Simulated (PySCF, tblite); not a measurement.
# C₄H₈BO₂Se radical: geometry, infrared bands and EPR parameters

Wanted: the infrared bands and EPR parameters of C₄H₈BO₂Se radical (`[CH2]/C(=C/B(O)O)[Se]C`), by calculation.

The runs use tblite 0.8.0 and PySCF 2.14.0, with density-fitted response routines of our own; the level of theory stands in each step. All values are computed, except where a source is named. Atoms count from 0, in the outputs and in this text.

**1. Starting geometry**

16 atoms, charge 0, multiplicity 2; geometry from: force field or distance geometry start.

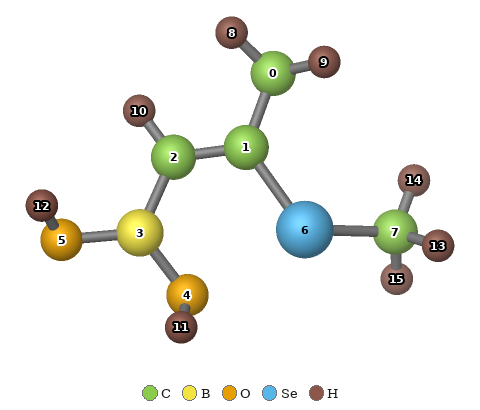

As it starts; carbon green, boron yellow, oxygen amber, selenium blue, hydrogen brown, atoms numbered.

**2. Optimising the geometry with GFN2-xTB**

What the job is given:

```
{"job": {"kind": "relax", "xc": "GFN2-xTB", "basis": "xTB"}, "charge": 0, "multiplicity": 2}
C     -0.859900     2.052900    -0.164400
C     -0.130300     0.770500    -0.185400
C      1.223500     0.836000    -0.151000
B      2.079200    -0.453300    -0.173300
O      1.419200    -1.680100     0.291200
O      3.525500    -0.339900    -0.263900
Se    -0.933800    -0.944700    -0.222400
C     -2.559900    -1.116200     0.770900
H     -0.238400     2.862700    -0.620900
H     -1.831600     2.002300    -0.696700
H      1.700500     1.809300    -0.131200
H      1.628700    -2.371000    -0.383500
H      3.764900     0.224900    -1.029200
H     -3.303000    -1.631900     0.080400
H     -3.063600    -0.174700     1.060100
H     -2.428500    -1.838000     1.610300
```

Run with:

```console
OMP_NUM_THREADS=1 python probes_run.py task.json out
```

The driver reads the jobs from task.json and runs them one after another.

The log of the run:

```text
step      E/eV     max force
  0    -682.85431    3.633
  1    -683.52564    2.265
  2    -683.89785    1.842
  3    -684.03411    1.047
  4    -684.20681    0.967
  5    -684.27497    0.802
  6    -684.36304    0.744
  7    -684.42468    0.632
  8    -684.47915    0.580
  9    -684.53024    0.586
 10    -684.58280    0.661
 11    -684.63240    0.762
 12    -684.65979    0.775
 13    -684.69167    0.608
 14    -684.71628    0.468
 15    -684.74658    0.407
 16    -684.76168    0.401
 17    -684.78428    0.363
 18    -684.79694    0.348
 19    -684.80861    0.422
 20    -684.81897    0.417
 21    -684.83334    0.348
 22    -684.84934    0.438
 23    -684.86237    0.425
 24    -684.87211    0.267
 25    -684.87991    0.257
 26    -684.88693    0.193
 27    -684.89302    0.294
 28    -684.89898    0.296
 29    -684.90561    0.259
 30    -684.91112    0.223
 31    -684.91498    0.135
 32    -684.91765    0.153
 33    -684.92014    0.130
 34    -684.92272    0.135
 35    -684.92463    0.090
 36    -684.92569    0.077
 37    -684.92639    0.072
 38    -684.92719    0.070
 39    -684.92803    0.081
 40    -684.92877    0.098
 41    -684.92941    0.089
 42    -684.93010    0.064
 43    -684.93091    0.076
 44    -684.93166    0.074
 45    -684.93225    0.079
 46    -684.93291    0.089
 47    -684.93392    0.079
 48    -684.93524    0.104
 49    -684.93639    0.098
 50    -684.93709    0.052
 51    -684.93755    0.049
 52    -684.93809    0.069
 53    -684.93882    0.090
 54    -684.93958    0.102
 55    -684.94032    0.089
 56    -684.94121    0.087
 57    -684.94247    0.113
 58    -684.94412    0.118
 59    -684.94578    0.108
 60    -684.94718    0.104
 61    -684.94842    0.113
 62    -684.95018    0.140
 63    -684.95288    0.138
 64    -684.95510    0.244
 65    -684.95638    0.113
 66    -684.95779    0.098
 67    -684.95975    0.140
 68    -684.96168    0.134
 69    -684.96520    0.152
 70    -684.96957    0.259
 71    -684.97277    0.260
 72    -684.97706    0.202
 73    -684.98205    0.160
 74    -684.98478    0.135
 75    -684.98702    0.161
 76    -684.98834    0.172
 77    -684.98969    0.101
 78    -684.99093    0.068
 79    -684.99237    0.121
 80    -684.99495    0.108
 81    -684.99776    0.142
 82    -685.00020    0.142
 83    -685.00216    0.102
 84    -685.00429    0.117
 85    -685.00666    0.113
 86    -685.01015    0.148
 87    -685.01385    0.227
 88    -685.01781    0.156
 89    -685.02178    0.130
 90    -685.02464    0.149
 91    -685.02759    0.154
 92    -685.03071    0.130
 93    -685.03281    0.130
 94    -685.03437    0.152
 95    -685.03687    0.139
 96    -685.04037    0.159
 97    -685.04358    0.162
 98    -685.04788    0.151
 99    -685.05222    0.163
100    -685.05598    0.206
101    -685.05882    0.174
102    -685.05971    0.176
103    -685.06276    0.158
104    -685.06470    0.155
105    -685.06997    0.191
106    -685.07236    0.160
107    -685.07436    0.124
108    -685.07602    0.088
109    -685.07734    0.115
110    -685.07889    0.125
111    -685.08099    0.103
112    -685.08330    0.130
113    -685.08531    0.124
114    -685.08700    0.122
115    -685.08879    0.127
116    -685.09089    0.106
117    -685.09323    0.107
118    -685.09535    0.244
119    -685.09746    0.151
120    -685.09997    0.102
121    -685.10195    0.116
122    -685.10346    0.100
123    -685.10608    0.129
124    -685.10865    0.145
125    -685.11112    0.155
126    -685.11331    0.107
127    -685.11517    0.093
128    -685.11720    0.105
129    -685.11939    0.122
130    -685.12168    0.111
131    -685.12373    0.128
132    -685.12545    0.149
133    -685.12750    0.099
134    -685.12881    0.077
135    -685.13002    0.067
136    -685.13061    0.056
137    -685.13111    0.055
138    -685.13156    0.047
139    -685.13198    0.058
140    -685.13247    0.090
141    -685.13316    0.092
142    -685.13436    0.086
143    -685.13543    0.058
144    -685.13608    0.068
145    -685.13644    0.076
146    -685.13680    0.073
147    -685.13736    0.065
148    -685.13834    0.080
149    -685.13973    0.094
150    -685.14120    0.095
151    -685.14245    0.072
152    -685.14320    0.066
153    -685.14376    0.072
154    -685.14444    0.069
155    -685.14527    0.064
156    -685.14568    0.071
157    -685.14607    0.057
158    -685.14655    0.059
159    -685.14711    0.061
160    -685.14766    0.073
161    -685.14808    0.084
162    -685.14859    0.083
163    -685.14913    0.037
164    -685.14940    0.036
165    -685.14950    0.021
166    -685.14957    0.019
167    -685.14960    0.017
168    -685.14963    0.015
169    -685.14965    0.016
170    -685.14968    0.017
171    -685.14970    0.016
172    -685.14972    0.011
173    -685.14973    0.006
```

Hardware: 1 thread of Arm Neoverse V2, shared host.

Relaxation path: (not every step is listed)

| step | energy from step 0 (eV) | largest force (eV/Å) |
| --- | --- | --- |
| 0 | 0.0000 | 3.6326 |
| 1 | -0.6713 | 2.2650 |
| 2 | -1.0435 | 1.8424 |
| 3 | -1.1798 | 1.0474 |
| 4 | -1.3525 | 0.9668 |
| 5 | -1.4207 | 0.8025 |
| 6 | -1.5087 | 0.7438 |
| 7 | -1.5704 | 0.6318 |
| 8 | -1.6248 | 0.5797 |
| 24 | -2.0178 | 0.2669 |
| 40 | -2.0745 | 0.0978 |
| 56 | -2.0869 | 0.0867 |
| 72 | -2.1227 | 0.2021 |
| 88 | -2.1635 | 0.1559 |
| 104 | -2.2104 | 0.1551 |
| 120 | -2.2457 | 0.1017 |
| 136 | -2.2763 | 0.0562 |
| 152 | -2.2889 | 0.0665 |
| 168 | -2.2953 | 0.0149 |
| 169 | -2.2953 | 0.0156 |
| 170 | -2.2954 | 0.0166 |
| 171 | -2.2954 | 0.0164 |
| 172 | -2.2954 | 0.0113 |
| 173 | -2.2954 | 0.0058 |

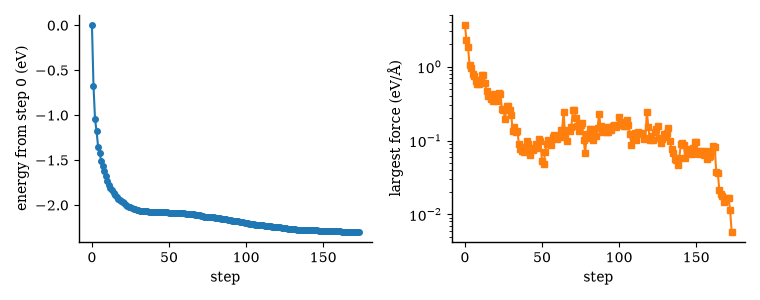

Energy and force, step by step.

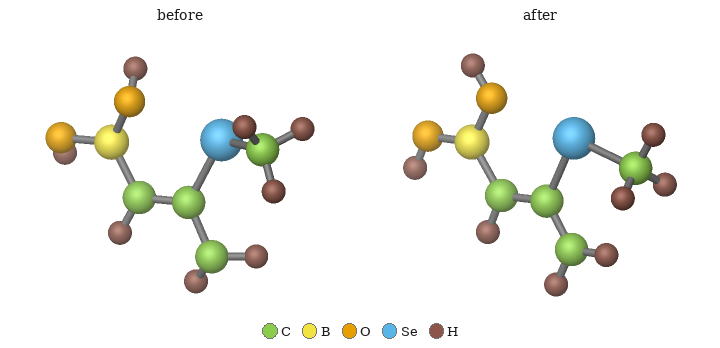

The geometry before (left) and after (right).

Distances of close pairs at the start and the end, largest changes first:

| bond | before (Å) | after (Å) | change (Å) |
| --- | --- | --- | --- |
| B3–O4 | 1.468 | 1.357 | -0.111 |
| C0–C1 | 1.476 | 1.368 | -0.107 |
| B3–O5 | 1.454 | 1.366 | -0.087 |
| Se6–C7 | 1.913 | 1.968 | +0.055 |
| C7–H13 | 1.138 | 1.088 | -0.050 |
| C1–C2 | 1.356 | 1.399 | +0.043 |
| C0–H8 | 1.118 | 1.077 | -0.041 |
| C0–H9 | 1.109 | 1.074 | -0.036 |

The end geometry stands in the next job.

**3. Vibrational analysis with GFN2-xTB**

What the job is given:

```
{"job": {"kind": "ir", "xc": "GFN2-xTB", "basis": "xTB"}, "charge": 0, "multiplicity": 2}
C     -0.916811     1.677540     0.085387
C     -0.119897     0.569231    -0.010579
C      1.254665     0.671409    -0.248308
B      2.208722    -0.535143    -0.372894
O      1.660421    -1.768920    -0.235239
O      3.551157    -0.447819    -0.610584
Se    -0.871980    -1.189499     0.181485
C     -2.767049    -0.755060     0.487987
H     -0.486422     2.659147    -0.023347
H     -1.973982     1.630363     0.265890
H      1.630805     1.684113    -0.346958
H      2.267856    -2.504330    -0.316094
H      3.902734     0.435249    -0.701120
H     -3.270985    -1.711655     0.610056
H     -3.188324    -0.237070    -0.369687
H     -2.888508    -0.168610     1.395041
```

The log of the run:

```text
mode    cm-1     km/mol
  1      42.6      2.17
  2      91.9      0.37
  3     116.2      1.05
  4     156.2      3.94
  5     208.6      3.34
  6     233.8      0.08
  7     234.5      0.00
  8     324.7      3.24
  9     379.3      8.27
 10     434.4      0.07
 11     466.4      1.26
 12     491.3      0.35
 13     502.3      4.32
 14     524.3     71.39
 15     529.0      7.24
 16     551.6     39.23
 17     594.6    261.46
 18     709.1     34.98
 19     768.4     51.88
 20     820.5     12.01
 21     845.5     21.13
 22     846.9     16.28
 23     934.4     72.53
 24     946.8    152.23
 25     982.7     27.52
 26    1188.2    341.64
 27    1237.9     62.22
 28    1264.2    156.54
 29    1283.5     57.63
 30    1302.8    356.31
 31    1389.0    135.33
 32    1444.3      4.72
 33    1453.1      3.54
 34    1464.6      3.13
 35    3005.1      8.73
 36    3015.7     18.53
 37    3017.0      9.85
 38    3022.2     57.44
 39    3097.5     18.19
 40    3156.3     11.31
 41    3617.2     29.03
 42    3665.7     21.62
```

The strongest bands and the atoms that carry them (share of the mass-weighted mode):

| cm⁻¹ | km/mol | atoms |
| --- | --- | --- |
| 524 | 71.4 | H12 87 % |
| 595 | 261.5 | H11 70 %, B3 11 %, O4 11 % |
| 934 | 72.5 | H11 66 %, O4 14 %, O5 10 % |
| 947 | 152.2 | H12 69 %, O4 12 % |
| 1188 | 341.6 | B3 34 %, H10 32 %, O5 13 % |
| 1264 | 156.5 | B3 63 %, O4 13 % |
| 1303 | 356.3 | B3 26 %, C1 15 %, C2 12 %, H9 11 % |
| 1389 | 135.3 | C2 31 %, C1 27 %, H9 13 %, H8 11 % |

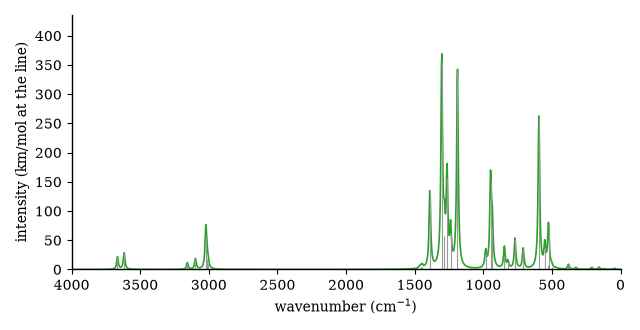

The infrared spectrum from these modes, unscaled. Lines are broadened to a width of 14 cm⁻¹ (Lorentzian).

**4. g tensor and hyperfine couplings: B3LYP/def2-TZVP-core+pcH-1**

The job, as its differences from that of step 3:

```diff
@@ -1,2 +1,2 @@
-{"job": {"kind": "ir", "xc": "GFN2-xTB", "basis": "xTB"}, "charge": 0, "multiplicity": 2}
+{"job": {"kind": "epr", "basis": "pcH-1"}, "charge": 0, "multiplicity": 2}
 C     -0.916811     1.677540     0.085387
```

Method: UKS B3LYP, def2-TZVP-core on Se, pcH-1 on B C H O, non-relativistic, mean-field spin-orbit, GIAO.

The log of the run:

```text
UKS, coarse grid
  cycle   1  E = -2734.02206583  |g| = 1.60e+00
  cycle   2  E = -2733.81036145  |g| = 1.18e+00
  cycle   3  E = -2734.12188480  |g| = 5.84e-01
  cycle   4  E = -2734.22864555  |g| = 1.05e-01
  cycle   5  E = -2734.23106544  |g| = 4.56e-02
  cycle   6  E = -2734.23213093  |g| = 1.58e-02
  cycle   7  E = -2734.23226190  |g| = 4.45e-03
  cycle   8  E = -2734.23227974  |g| = 2.46e-03
  cycle   9  E = -2734.23228401  |g| = 9.36e-04
UKS, final grid
  cycle   1  E = -2734.23233490  |g| = 1.27e-03
  cycle   2  E = -2734.23233390  |g| = 2.00e-03
  cycle   3  E = -2734.23233564  |g| = 1.62e-04
  cycle   4  E = -2734.23233566  |g| = 6.31e-05
  cycle   5  E = -2734.23233567  |g| = 4.40e-05
  cycle   6  E = -2734.23233567  |g| = 1.07e-05
E = -2734.23233567 Eh   <S^2> = 0.7762 (exact 0.7500)
g shifts (ppm)      1          2          3
  rmc          -141       -141       -141
  gc             37          3         27
  oz_so       -1375        286        313
  total       -1479        148        200
hyperfine (MHz)  atom isotope    a_iso     a_fc   dipolar eigenvalues
    0   13C      51.00      51.12    -49.06    -47.52     96.59
    1   13C     -48.59     -48.24    -25.92     10.33     15.59
    2   13C      44.13      44.19    -47.83    -46.75     94.58
    3   11B     -19.99     -20.00     -4.10      1.08      3.02
    4   17O      -1.70      -1.69     -9.35      4.15      5.20
    5   17O      -2.37      -2.37     -7.96      3.73      4.23
    6  77Se      -3.51      -5.59    -24.07      8.41     15.66
    7   13C      -0.30      -0.29     -0.55     -0.06      0.61
    8    1H     -37.50     -37.50    -20.13     -2.01     22.14
    9    1H     -39.84     -39.83    -23.98     -0.46     24.44
   10    1H     -35.41     -35.41    -19.19     -2.18     21.37
   11    1H      -3.23      -3.24     -3.17     -1.89      5.07
   12    1H      -1.96      -1.96     -2.60     -0.58      3.18
   13    1H       0.03       0.03     -0.67     -0.62      1.30
   14    1H      -1.34      -1.34     -1.65     -1.42      3.06
   15    1H      -1.33      -1.34     -1.65     -1.42      3.07
```

Wall time 3.5 min (1 thread of Arm Neoverse V2, shared host); peak memory 1.5 GiB.

Principal g values 2.00084, 2.00247, 2.00252; g(iso) = 2.00194, against 2.00232 for a free electron.

Hyperfine couplings; where a row names several nuclei, a(iso) is their mean (it holds for fast rotation or exchange) and the dipolar term the largest among them:

| nuclei | isotope | a(iso) (MHz) | a(iso) (G, at g = 2.0023) | largest dipolar term (MHz) |
| --- | --- | --- | --- | --- |
| C0 | 13C | 51.0 | 18.2 | 96.6 |
| C1 | 13C | -48.6 | -17.3 | -25.9 |
| C2 | 13C | 44.1 | 15.7 | 94.6 |
| H8, H9 | 1H | -38.7 | -13.8 | 24.4 |
| H10 | 1H | -35.4 | -12.6 | 21.4 |
| B3 | 11B | -20.0 | -7.1 | -4.1 |
| Se6 | 77Se | -3.5 | -1.3 | -24.1 |
| H11, H12 | 1H | -2.6 | -0.9 | 5.1 |
| O4, O5 | 17O | -2.0 | -0.7 | -9.4 |
| H13, H14, H15 | 1H | -0.9 | -0.3 | 3.1 |
| C7 | 13C | -0.3 | -0.1 | 0.6 |

Mulliken spin populations:

C0 0.64; C1 -0.24; C2 0.64; B3 0.01; O4 0.02; O5 0.02; Se6 -0.01; C7 0.00; H8 -0.03; H9 -0.03; H10 -0.03; H11 0.00; H12 0.00; H13 0.00; H14 0.00; H15 0.00

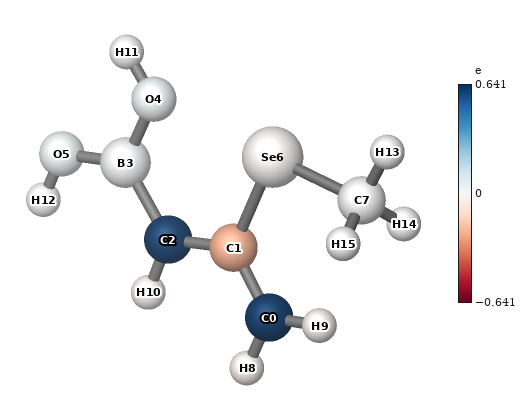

Mulliken spin populations, as colours on the atoms.

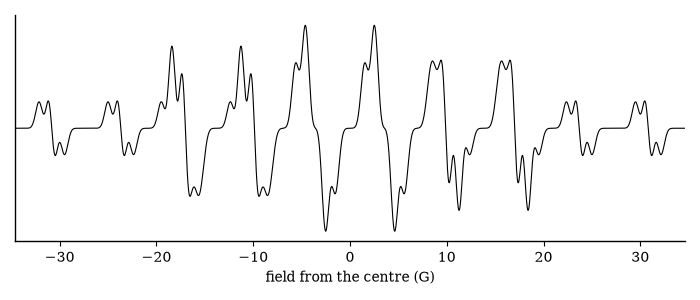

First-order isotropic spectrum (first derivative, main isotopes with spin only, couplings over 0.8 MHz, Gaussian width 0.3 G; couplings of the frozen geometry, rotation of groups not averaged beyond the rows shown).

Orbitals, density, ELF and potential are computed afterwards from the orbital file.

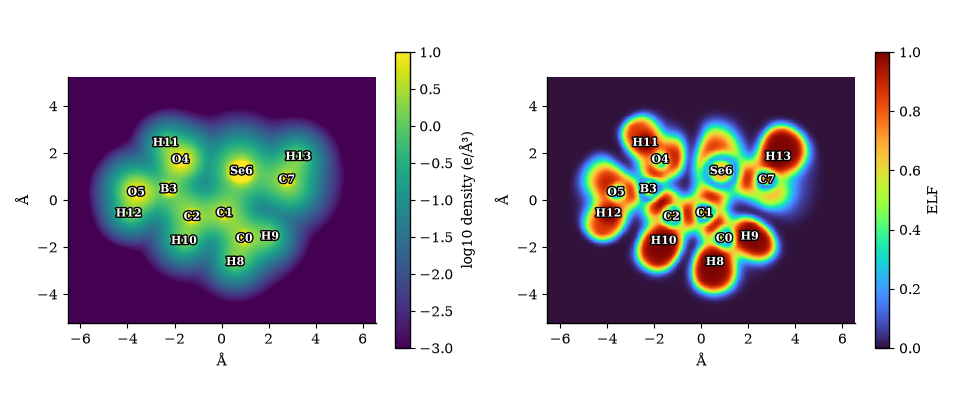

Density (left) and ELF (right) in a plane through or near 14 of the atoms.

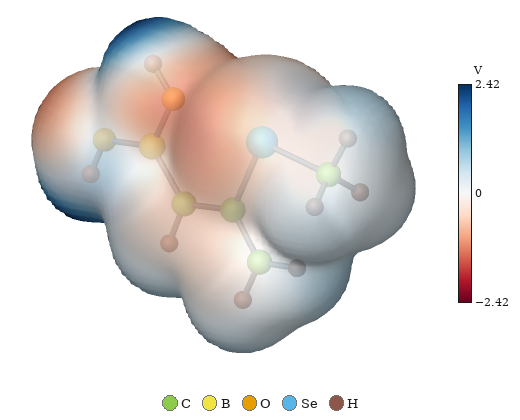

The potential that a unit positive charge feels on the 0.002 e/bohr³ surface, from -1.20 V near Se6 to 2.42 V near H12.

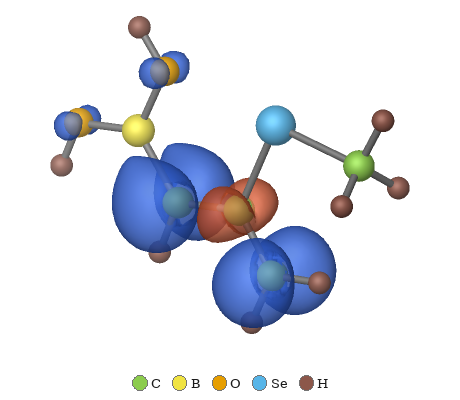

Spin density at ±0.03 e/Å³ (alpha excess blue, beta excess red).

**5. Results**

```
                                                                  quantity                  value
                                 strongest single infrared mode (GFN2-xTB)  1303 cm⁻¹, 356 km/mol
                                              zero-point energy (GFN2-xTB)          72.0 kcal/mol
                                                            g(iso) (B3LYP)                2.00194
                                                                      ⟨S²⟩     0.776 (exact 0.75)
                                        largest a(iso) (averaged by class)    13C on C0, 51.0 MHz
potential on the surface of density 0.002 e/bohr³, 1st and 99th percentile     -1.20 V and 2.42 V
```

What this shows: The optimisation took 173 steps and gained 2.295 eV; among the close pairs (by a distance rule), B3–O4 changed most, from 1.468 to 1.357 Å. All 42 modes are real, so the xTB geometry is a minimum. The strongest single mode, at 1303 cm⁻¹, has its largest shares on B3, C1, C2 and H9 (the list is cut at 4 atoms). GFN2-xTB is a fitted tight-binding method: band positions and strengths are rough. Its intensities can rank the bands wrongly. The largest spin populations lie on C2 (0.64 e), C0 (0.64 e). The isotropic g lies 0.4 ppt below the free-electron value. The hyperfine terms hold no scalar relativity, which the heavier nuclei need. These values are for one conformer; the search (at its own cheap level) found 2 more, at 1.14, 4.57 kcal/mol, and measured spectra average over such forms.
